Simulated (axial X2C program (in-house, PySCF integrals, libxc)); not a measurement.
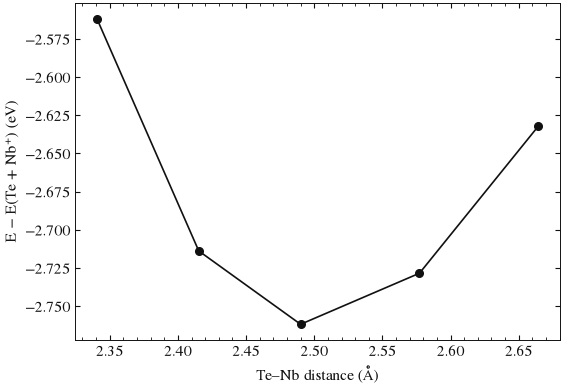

Figure 1. Energy at 5 bond lengths, for one set of occupations held fixed; the line joins the points. A polynomial of degree 3 through 5 points gives rₑ = 2.498 Å, ωₑ = 249.5 cm⁻¹ and Bₑ = 0.04988 cm⁻¹. The minimum lies 2.76 eV below Te + Nb⁺, each computed as one determinant at the same level.

TeNb⁺: relativistic diatomic calculation

- system: TeNb⁺, single determinant with M_S = 1 and |Λ| = 0.
- method: PBE50, spin-free X2C-1e, Te dyall-cv3z, Nb dyall-cv3z (cores contracted) (axial X2C program (in-house, PySCF integrals, libxc))

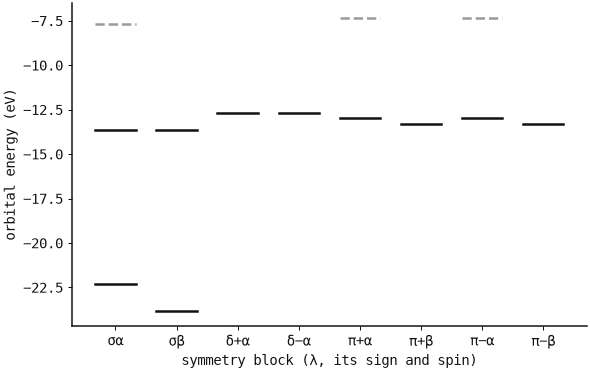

Figure 2. Orbital energies near the frontier at 2.49 Å, filled (solid) and empty (dashed); a label such as π−α means λ = −1 and α spin. The highest filled orbital (δ−α; 100 % Nb d) lies at −12.69 eV, the lowest empty one (σα; 49 % Nb s, 43 % Nb d) at −7.67 eV.

These pictures come from the run below.

Input file:
```
{"zs": [52, 41], "q": 1, "bas": ["dyall-cv3z", "dyall-cv3z"], "levels": ["PBE0", "HF", "PBE50"], "cc": true, "r0": 2.53, "thr": -1.0, "nmax": 90, "npts": 10, "nst": 2, "ntry": 6}
```

The line is the task of a batch: nuclear charges, charge, bases, the levels to run, a first guess of the distance and further settings. This report covers PBE50 without spin-orbit coupling. The log is that of the reference distance 2.49 Å.

The run was one of a batch that the task file lists, launched with:
```bash
python <driver script> task.json out
```

Output:
```
spin-free X2C-1e  PBE50
basis functions 278  fitting functions 1332  grid points 5801
iter        total energy     max residual
   1     -10612.524192565     1.21e-01
   2     -10612.528930352     1.20e-02
   3     -10612.529759513     1.83e-02
   4     -10612.530274518     7.77e-03
   5     -10612.530702490     8.92e-03
   6     -10612.530786801     2.54e-03
   7     -10612.530804088     3.70e-04
   8     -10612.530806312     2.38e-04
   9     -10612.530806946     8.13e-05
  10     -10612.530807126     2.73e-05
  11     -10612.530807139     1.47e-05
  12     -10612.530807141     3.49e-06
converged
one-electron -15480.18039665  Coulomb 4711.57773083  exact exchange -146.25378313  xc functional -150.76906248  nuclear repulsion 453.09470429
```

The points of the curve:

```tsv
R (Å)	E (hartree)	dipole (D; origin at the first atom, positive when the second is positive)	highest filled (eV)	lowest empty (eV)
2.341	−10612.523454	11.70	−12.78	−7.86
2.415	−10612.529042	11.94	−12.75	−7.77
2.490	−10612.530807	12.11	−12.69	−7.67
2.577	−10612.529578	12.23	−12.59	−7.54
2.664	−10612.526042	12.29	−12.46	−7.48
```

Summary:

```tsv
quantity	value
outcome	converged
bond length rₑ	2.498 Å
ωₑ	249.5 cm⁻¹
energy at the minimum	−10612.53083 hartree
depth below the fragments	2.76 eV
largest ⟨S²⟩ along the curve	3.17
hardware	1 thread of Arm Neoverse V2, 24 GiB of memory available, shared host
wall time	12 s
peak memory	0.78 GiB
```

Notes:

⟨S²⟩ reaches 3.17 where a pure state of this multiplicity has 2.00, so the determinant is spin-contaminated. To bear in mind: 5 of the 10 points asked for were kept.
